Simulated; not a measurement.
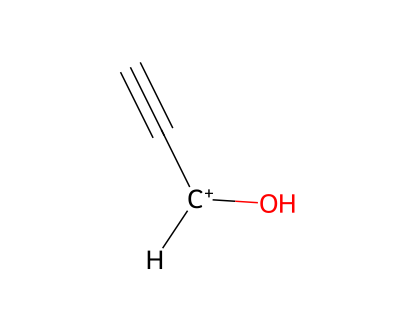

(Drawn from a calculation with the program.)

2D structure. The species has charge +1 and is a spin singlet.

Write the SMILES.

C#C[CH+]O

Give the formula, hydrogens included.

C3H3O, charge +1.

An optimisation with PBE0-D4/def2-TZVP gave a structure of which point group?

Cs.

Time and hardware: the PBE0-D4/def2-TZVP relaxation behind this (7 atoms in its input) took 22 s (wall time) on 2 threads of Arm Neoverse V1. The host was shared, and the program was a development build.
